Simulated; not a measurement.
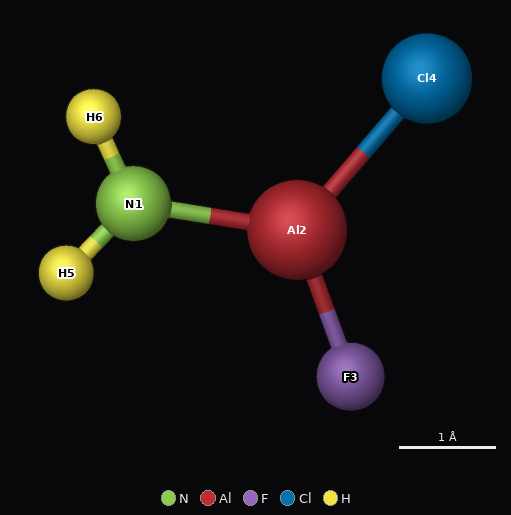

Fig. 1: The starting structure (ball-and-stick view, seen on its broad side; atoms are numbered from 1 in the order of the input). Sticks mark near contacts.

Geometry relaxation, with input and output: AlNH2ClF (charge −1)

- system: AlNH2ClF, charge −1, multiplicity 2
- method: r2SCAN/def2-SVP, UKS

The geometry comes from this level: PBE0-D4/def2-TZVP. Figures and captions count atoms from 1; the log counts them from 0 in places.

The input:
```yaml
crystal:
  periodic: [false, false, false]
  atoms:
    - symbol: N
      position_ang: [-0.112300, 0.982600, -0.025800]
    - symbol: Al
      position_ang: [0.152500, -0.739100, 0.092300]
    - symbol: F
      position_ang: [1.041800, -1.345500, 1.331100]
    - symbol: Cl
      position_ang: [-0.641100, -2.049400, -1.313600]
    - symbol: H
      position_ang: [0.246300, 1.661500, 0.624800]
    - symbol: H
      position_ang: [-0.645100, 1.426000, -0.754900]
basis:
  gaussian:
    orbitals: def2-SVP
total_charge: -1
magnetization:
  spin_polarized: true
  initial_magnetization: 1
hamiltonian:
  xc: r2scan
relax: {}
```

Machine: 1 thread of Arm Neoverse V1, 112 GiB of memory available, shared host.

Launched with:
```bash
dft run input.yaml --threads 1 --pin off --max-ram 3480MiB --events-out events.jsonl --progress --plain --runs-dir runs
```

What the program printed:
```
The last accepted step is kept in runs//last_step.txt (removed where the run ends without a failure and the disk answers)
Functional definition: r2SCAN
  name "r2SCAN"
  parameter k0 = 0.174
  parameter k1 = 0.065
  parameter a1 = 4.9479
  exchange = r2scan_x(k0 = k0, k1 = k1, a1 = a1)
  correlation = r2scan_c
824 factors; their error is unknown
mean field evaluation 1: about -23345.5977 eV, gradient 3.2e1 eV
mean field evaluation 2: about -23318.7081 eV, gradient 7.2e1 eV
mean field evaluation 4: about -23349.9132 eV, gradient 6.2e0 eV
mean field evaluation 8: about -23350.0541 eV, gradient 1.1e-1 eV
mean field evaluation 16: about -23350.0048 eV, gradient 1.9e-4 eV
mean field -23350.00480877 eV, -858.0968495204 hartree, gradient 6.1e-5 eV, S^2 0.757319; 1 other end points of the search recorded, 0 dependent functions left out
the calculation of the forces begins
reference -23350.00482642 eV, -858.0968501694 hartree; 25, 24 occupied and 49, 50 virtual orbitals, 824 factors
relax step   1: F+E_penalty+E_count = -23350.00480877 eV  Δ(F+E_penalty+E_count) = +0.000e0 eV  max|allowed force component| = 1.367e0 eV/Å  Δτ_max = 0.0000 Å  (55 SCF iters, accepted)
these checks for a lower state are left out or cut short: starts, cluster_reference, orbital_swaps, neighbouring_geometries, increment
824 factors; their error is unknown
mean field -23350.21917768 eV, -858.1047274327 hartree, gradient 2.1e-5 eV, S^2 0.758046; 0 other end points of the search recorded, 0 dependent functions left out
[... from here on the field's lines of each further geometry are left out, up to the last ...]
relax step   2: F+E_penalty+E_count = -23350.21917768 eV  Δ(F+E_penalty+E_count) = -2.144e-1 eV  max|allowed force component| = 8.868e-1 eV/Å  Δτ_max = 0.0850 Å  (38 SCF iters, accepted)
relax step   3: F+E_penalty+E_count = -23350.32762950 eV  Δ(F+E_penalty+E_count) = -1.085e-1 eV  max|allowed force component| = 7.154e-1 eV/Å  Δτ_max = 0.0819 Å  (39 SCF iters, accepted)
relax step   4: F+E_penalty+E_count = -23350.67417515 eV  Δ(F+E_penalty+E_count) = -3.465e-1 eV  max|allowed force component| = 1.565e0 eV/Å  Δτ_max = 0.1951 Å  (36 SCF iters, accepted)
relax step   5: F+E_penalty+E_count = -23351.02103293 eV  Δ(F+E_penalty+E_count) = -3.469e-1 eV  max|allowed force component| = 1.476e0 eV/Å  Δτ_max = 0.1952 Å  (38 SCF iters, accepted)
relax step   6: F+E_penalty+E_count = -23351.33367749 eV  Δ(F+E_penalty+E_count) = -3.126e-1 eV  max|allowed force component| = 1.434e0 eV/Å  Δτ_max = 0.1931 Å  (36 SCF iters, accepted)
relax step   7: F+E_penalty+E_count = -23351.41235312 eV  Δ(F+E_penalty+E_count) = -7.868e-2 eV  max|allowed force component| = 8.219e-1 eV/Å  Δτ_max = 0.0628 Å  (33 SCF iters, accepted)
relax step   8: F+E_penalty+E_count = -23351.43906278 eV  Δ(F+E_penalty+E_count) = -2.671e-2 eV  max|allowed force component| = 1.365e-1 eV/Å  Δτ_max = 0.0361 Å  (34 SCF iters, accepted)
relax step   9: F+E_penalty+E_count = -23351.44552496 eV  Δ(F+E_penalty+E_count) = -6.462e-3 eV  max|allowed force component| = 2.162e-1 eV/Å  Δτ_max = 0.0260 Å  (33 SCF iters, accepted)
relax step  10: F+E_penalty+E_count = -23351.45148931 eV  Δ(F+E_penalty+E_count) = -5.964e-3 eV  max|allowed force component| = 3.979e-1 eV/Å  Δτ_max = 0.0536 Å  (32 SCF iters, accepted)
relax step  11: F+E_penalty+E_count = -23351.45404362 eV  Δ(F+E_penalty+E_count) = -2.554e-3 eV  max|allowed force component| = 1.414e-1 eV/Å  Δτ_max = 0.0688 Å  (33 SCF iters, accepted)
relax step  12: F+E_penalty+E_count = -23351.45523516 eV  Δ(F+E_penalty+E_count) = -1.192e-3 eV  max|allowed force component| = 5.209e-2 eV/Å  Δτ_max = 0.0217 Å  (32 SCF iters, accepted)
relax step  13: F+E_penalty+E_count = -23351.45572164 eV  Δ(F+E_penalty+E_count) = -4.865e-4 eV  max|allowed force component| = 2.590e-2 eV/Å  Δτ_max = 0.0090 Å  (34 SCF iters, accepted)
relax step  14: F+E_penalty+E_count = -23351.45594467 eV  Δ(F+E_penalty+E_count) = -2.230e-4 eV  max|allowed force component| = 2.357e-2 eV/Å  Δτ_max = 0.0138 Å  (34 SCF iters, accepted)
relax step  15: F+E_penalty+E_count = -23351.45620876 eV  Δ(F+E_penalty+E_count) = -2.641e-4 eV  max|allowed force component| = 8.040e-2 eV/Å  Δτ_max = 0.0520 Å  (33 SCF iters, accepted)
relax step  16: F+E_penalty+E_count = -23351.45635119 eV  Δ(F+E_penalty+E_count) = -1.424e-4 eV  max|allowed force component| = 2.461e-2 eV/Å  Δτ_max = 0.0091 Å  (34 SCF iters, accepted)
relax step  17: F+E_penalty+E_count = -23351.45640229 eV  Δ(F+E_penalty+E_count) = -5.110e-5 eV  max|allowed force component| = 1.121e-2 eV/Å  Δτ_max = 0.0106 Å  (34 SCF iters, accepted)
the calculation of the forces begins
reference -23351.45643163 eV, -858.1501956769 hartree; 25, 24 occupied and 49, 50 virtual orbitals, 824 factors
relax step  18: F+E_penalty+E_count = -23351.45641679 eV  Δ(F+E_penalty+E_count) = -1.450e-5 eV  max|allowed force component| = 4.912e-3 eV/Å  Δτ_max = 0.0066 Å  (35 SCF iters, accepted)
824 factors; their error is unknown
mean field evaluation 160: about -23351.4564 eV, gradient 1.4e-2 eV
```

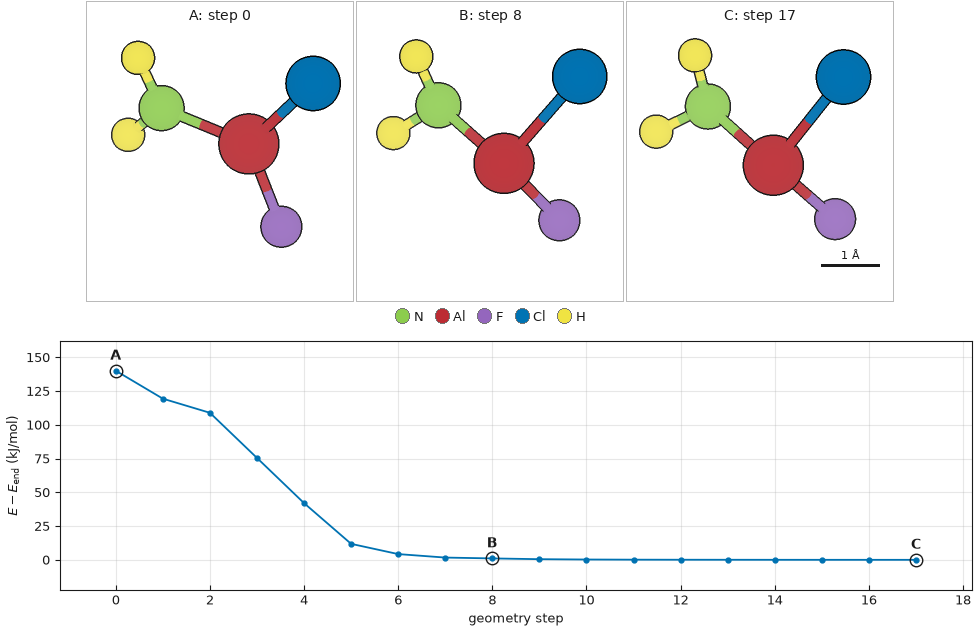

Fig. 2: Frames of the relaxation (ball-and-stick view, seen at a tilt) above the curves, on which the letters mark them (the first geometry is step 0 here and step 1 in the log).

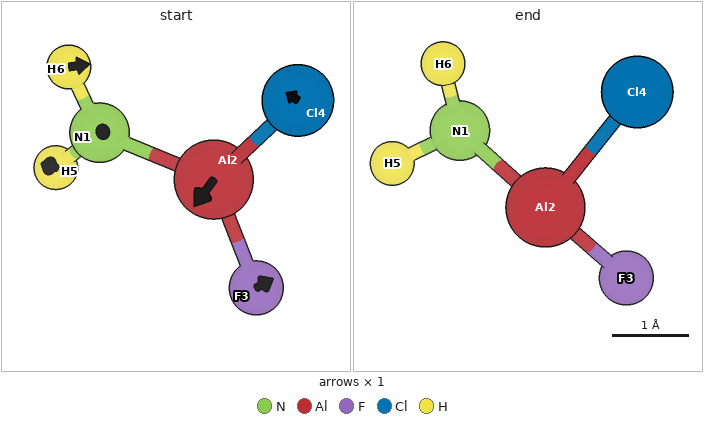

Fig. 3: Before (left) and after (right) the relaxation, at one scale (ball-and-stick view, seen at a tilt). The black arrows give the displacements, at true length. Al2 moves most after the best rigid fit: 0.52 Å. By element the largest moves are Al 0.52 Å, H 0.33 Å, F 0.32 Å, N 0.25 Å, Cl 0.21 Å. Among the contacts that change: Al2–Cl4 2.079 → 2.243 Å, N1–Al2 1.746 → 1.860 Å, Al2–F3 1.641 → 1.714 Å, N1–H5 1.006 → 1.021 Å. Among the angles that change: N1–Al2–Cl4 121.2° → 103.5°, Al2–N1–H6 124.3° → 111.0°, F3–Al2–Cl4 119.0° → 107.7°. Over 17 geometry steps the energy falls by 140.1 kJ/mol. Largest force component: 1.4 eV/Å at the start, 0.0049 eV/Å at the end. (Atoms are counted from 1 in the order of the input.)

```
mean field -23351.45641679 eV, -858.1501951315 hartree, gradient 1.9e-5 eV, S^2 0.751828; 1 other end points of the search recorded, 0 dependent functions left out
the calculation of the forces begins
reference -23351.45643163 eV, -858.1501956769 hartree; 25, 24 occupied and 49, 50 virtual orbitals, 824 factors
Total energy: -23351.45643163 eV, -858.1501956769 hartree
Atom 0 at    -0.247122     0.964261     0.175618 Å, force     0.002050    -0.004912     0.004504 eV/Å
Atom 1 at     0.650801    -0.652061    -0.023737 Å, force     0.000169     0.000608    -0.000318 eV/Å
Atom 2 at     0.794788    -1.479612     1.470305 Å, force     0.000587    -0.000590     0.001747 eV/Å
Atom 3 at    -0.714343    -1.853032    -1.337782 Å, force    -0.000218     0.001404    -0.000257 eV/Å
Atom 4 at     0.355704     1.774482     0.327515 Å, force     0.000119     0.000920    -0.001257 eV/Å
Atom 5 at    -0.797727     1.182062    -0.658019 Å, force    -0.002707     0.002570    -0.004419 eV/Å
Dipole moment:    -0.161640     0.273595    -0.192941 e Å
```

Trajectory as extended XYZ (Å, eV, eV/Å), 17 of the 18 frames kept, from step=1 to step=18:
```
6
Properties=species:S:1:pos:R:3:forces:R:3 step=1 energy=-23350.00481
N    -0.1123    0.9826   -0.0258   -0.1341   0.5103  -0.1170
Al    0.1525   -0.7391    0.0923    0.0710   0.4836   0.1782
F     1.0418   -1.3455    1.3311    0.9830  -0.7004   1.3669
Cl   -0.6411   -2.0494   -1.3136   -0.7764  -1.1947  -1.3595
H     0.2463    1.6615    0.6248    0.2761   0.5310   0.5021
H    -0.6451    1.4260   -0.7549   -0.4196   0.3702  -0.5707
6
Properties=species:S:1:pos:R:3:forces:R:3 step=2 energy=-23350.21918
N    -0.1123    1.0010   -0.0227   -0.1491   0.5671  -0.1085
Al    0.1680   -0.7446    0.1127   -0.1060  -0.0236  -0.2373
F     1.0692   -1.3593    1.3707    0.6147  -0.4027   0.8868
Cl   -0.6759   -2.0989   -1.3733   -0.3253  -0.4055  -0.5343
H     0.2467    1.6956    0.6314    0.0562   0.1543   0.1105
H    -0.6536    1.4424   -0.7649   -0.0905   0.1104  -0.1172
6
Properties=species:S:1:pos:R:3:forces:R:3 step=3 energy=-23350.32763
N    -0.1185    1.0111   -0.0254   -0.2321   0.1447   0.1334
Al    0.2127   -0.7660    0.1239    0.7154  -0.0025  -0.4407
F     1.1064   -1.3769    1.4415   -0.1333   0.0069   0.3883
Cl   -0.7277   -2.0991   -1.4328   -0.3239  -0.0465  -0.0713
H     0.2311    1.7230    0.6251   -0.0692  -0.0762  -0.0994
H    -0.6620    1.4439   -0.7783    0.0430  -0.0264   0.0897
6
Properties=species:S:1:pos:R:3:forces:R:3 step=4 energy=-23350.67418
N    -0.1336    1.0181   -0.0269   -0.2427  -0.3523   0.5529
Al    0.3971   -0.7870    0.0636    1.5654   0.1774  -0.6753
F     1.1213   -1.3985    1.5726   -1.2657   0.5321  -0.6434
Cl   -0.8485   -2.0870   -1.4894   -0.0983   0.3998   0.7834
H     0.1733    1.7511    0.6346   -0.2211  -0.4682  -0.4421
H    -0.6674    1.4394   -0.8006    0.2623  -0.2889   0.4246
6
Properties=species:S:1:pos:R:3:forces:R:3 step=5 energy=-23351.02103
N    -0.1489    0.9941   -0.0203    0.1358  -0.6351   0.4576
Al    0.5670   -0.7692   -0.0308    0.3469   0.1368   0.3441
F     1.0503   -1.3971    1.6026   -0.9715   0.6747  -1.4763
Cl   -0.8954   -2.0330   -1.4361    0.3817   0.4747   0.7939
H     0.1367    1.7317    0.6394   -0.1185  -0.4079  -0.3980
H    -0.6677    1.4095   -0.8010    0.2256  -0.2432   0.2787
6
Properties=species:S:1:pos:R:3:forces:R:3 step=6 energy=-23351.33368
N    -0.1840    0.9569    0.0227    0.3487  -0.2298   0.5243
Al    0.6442   -0.7126   -0.1307   -0.0177  -0.1735   1.2900
F     0.8749   -1.3904    1.5219   -0.2556   0.5745  -1.4340
Cl   -0.7985   -1.9879   -1.3119    0.1016   0.1282   0.1395
H     0.2330    1.7122    0.5861   -0.1964  -0.3737  -0.4040
H    -0.7275    1.3579   -0.7343    0.0194   0.0743  -0.1159
6
Properties=species:S:1:pos:R:3:forces:R:3 step=7 energy=-23351.41235
N    -0.2034    0.9388    0.0511    0.0669   0.0140   0.2886
Al    0.6516   -0.6912   -0.1239    0.0884  -0.1615   0.8219
F     0.8327   -1.3883    1.4755   -0.0309   0.2993  -0.7141
Cl   -0.7666   -1.9568   -1.2774   -0.0894  -0.0770  -0.1145
H     0.2617    1.7012    0.5501   -0.0776  -0.1116  -0.1899
H    -0.7339    1.3324   -0.7215    0.0425   0.0367  -0.0919
6
Properties=species:S:1:pos:R:3:forces:R:3 step=8 energy=-23351.43906
N    -0.2237    0.9308    0.0799   -0.1336   0.1174   0.1365
Al    0.6432   -0.6846   -0.0984    0.0889  -0.0308   0.0494
F     0.8332   -1.3817    1.4575    0.0290  -0.0262  -0.0067
Cl   -0.7631   -1.9441   -1.2861   -0.0590  -0.0586  -0.0699
H     0.2749    1.7016    0.5220    0.0398   0.0250  -0.0337
H    -0.7224    1.3140   -0.7211    0.0349  -0.0267  -0.0755
6
Properties=species:S:1:pos:R:3:forces:R:3 step=9 energy=-23351.44552
N    -0.2409    0.9329    0.0992   -0.1305   0.2162   0.0737
Al    0.6390   -0.6781   -0.0853    0.0480  -0.0227  -0.1165
F     0.8396   -1.3938    1.4545    0.0238  -0.0649   0.1011
Cl   -0.7635   -1.9387   -1.2919   -0.0117  -0.0146  -0.0206
H     0.2817    1.7111    0.5044    0.0134  -0.0393  -0.0375
H    -0.7139    1.3028   -0.7271    0.0570  -0.0748  -0.0001
6
Properties=species:S:1:pos:R:3:forces:R:3 step=11 energy=-23351.45404
N    -0.2701    0.9553    0.1555   -0.0185  -0.0461  -0.0145
Al    0.6273   -0.6639   -0.0537    0.0849   0.1414   0.0172
F     0.8270   -1.4391    1.4603   -0.0164  -0.0287   0.0299
Cl   -0.7306   -1.9017   -1.3160   -0.0790  -0.0516  -0.0461
H     0.3347    1.7382    0.4094    0.0160   0.0162   0.0065
H    -0.7461    1.2474   -0.7016    0.0129  -0.0311   0.0071
6
Properties=species:S:1:pos:R:3:forces:R:3 step=12 energy=-23351.45524
N    -0.2700    0.9561    0.1620    0.0425  -0.0401  -0.0058
Al    0.6430   -0.6544   -0.0496   -0.0521   0.0309   0.0485
F     0.8172   -1.4503    1.4587    0.0243   0.0010  -0.0018
Cl   -0.7327   -1.8867   -1.3137   -0.0117  -0.0150  -0.0367
H     0.3356    1.7451    0.3958   -0.0076   0.0263  -0.0068
H    -0.7511    1.2264   -0.6992    0.0046  -0.0033   0.0026
6
Properties=species:S:1:pos:R:3:forces:R:3 step=13 energy=-23351.45572
N    -0.2695    0.9570    0.1649    0.0253  -0.0151   0.0011
Al    0.6385   -0.6543   -0.0448   -0.0131  -0.0124   0.0253
F     0.8222   -1.4507    1.4631   -0.0033   0.0068  -0.0259
Cl   -0.7352   -1.8846   -1.3221    0.0095   0.0118   0.0087
H     0.3362    1.7485    0.3914   -0.0102   0.0050  -0.0054
H    -0.7501    1.2203   -0.6985   -0.0082   0.0039  -0.0038
6
Properties=species:S:1:pos:R:3:forces:R:3 step=14 energy=-23351.45595
N    -0.2656    0.9589    0.1675    0.0122  -0.0132  -0.0061
Al    0.6399   -0.6535   -0.0406    0.0017  -0.0092   0.0236
F     0.8172   -1.4569    1.4640   -0.0035   0.0059  -0.0184
Cl   -0.7307   -1.8785   -1.3245    0.0006   0.0062   0.0018
H     0.3407    1.7537    0.3794   -0.0102   0.0051  -0.0075
H    -0.7593    1.2125   -0.6918   -0.0008   0.0052   0.0066
6
Properties=species:S:1:pos:R:3:forces:R:3 step=15 energy=-23351.45621
N    -0.2503    0.9635    0.1760   -0.0210   0.0542  -0.0601
Al    0.6485   -0.6517   -0.0249    0.0204  -0.0072   0.0129
F     0.7990   -1.4780    1.4696   -0.0034   0.0039  -0.0058
Cl   -0.7170   -1.8529   -1.3356   -0.0088  -0.0069  -0.0069
H     0.3546    1.7728    0.3345   -0.0413  -0.0403  -0.0206
H    -0.7927    1.1823   -0.6658    0.0541  -0.0037   0.0804
6
Properties=species:S:1:pos:R:3:forces:R:3 step=16 energy=-23351.45635
N    -0.2528    0.9626    0.1744   -0.0036   0.0144  -0.0205
Al    0.6476   -0.6521   -0.0278    0.0092  -0.0045   0.0109
F     0.8017   -1.4742    1.4686   -0.0014   0.0020  -0.0048
Cl   -0.7193   -1.8578   -1.3339   -0.0041  -0.0021  -0.0036
H     0.3516    1.7694    0.3415   -0.0131  -0.0104  -0.0066
H    -0.7866    1.1882   -0.6691    0.0130   0.0005   0.0246
6
Properties=species:S:1:pos:R:3:forces:R:3 step=17 energy=-23351.45640
N    -0.2492    0.9630    0.1747    0.0104  -0.0052   0.0112
Al    0.6503   -0.6524   -0.0256   -0.0024   0.0009   0.0032
F     0.7974   -1.4764    1.4701    0.0016  -0.0029   0.0002
Cl   -0.7168   -1.8540   -1.3365   -0.0001  -0.0017  -0.0014
H     0.3539    1.7718    0.3333   -0.0027   0.0026  -0.0026
H    -0.7935    1.1840   -0.6621   -0.0068   0.0063  -0.0106
6
Properties=species:S:1:pos:R:3:forces:R:3 step=18 energy=-23351.45642
N    -0.2471    0.9643    0.1756    0.0021  -0.0049   0.0045
Al    0.6508   -0.6521   -0.0237    0.0002   0.0006  -0.0003
F     0.7948   -1.4796    1.4703    0.0006  -0.0006   0.0017
Cl   -0.7143   -1.8530   -1.3378   -0.0002   0.0014  -0.0003
H     0.3557    1.7745    0.3275    0.0001   0.0009  -0.0013
H    -0.7977    1.1821   -0.6580   -0.0027   0.0026  -0.0044
```

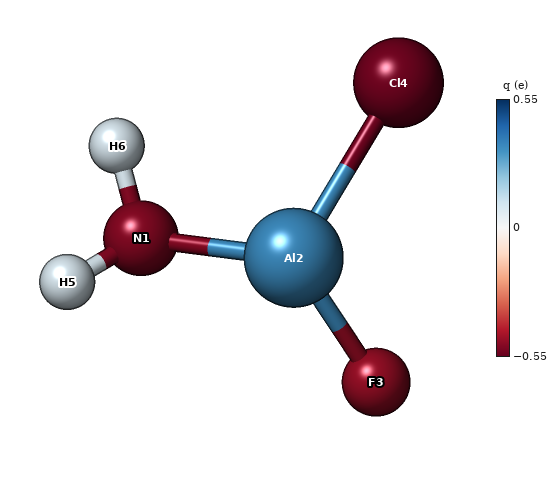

Fig. 4: Mulliken charges, as the colour of each atom (ball-and-stick view, seen on its broad side; atoms are numbered from 1 in the order of the input). By element: N −0.50, Al +0.34, F −0.47, Cl −0.53 and H +0.08 e.

Key numbers:

| quantity | value |
| --- | --- |
| outcome | converged |
| total energy | −858.150196 hartree |
| basis functions | 74 |
| largest force | 0.007 eV/Å |
| ⟨S²⟩ | 0.752 |
| SCF solution under orbital rotations | stable |
| wall time | 3 min |
| peak memory | 0.23 GiB |
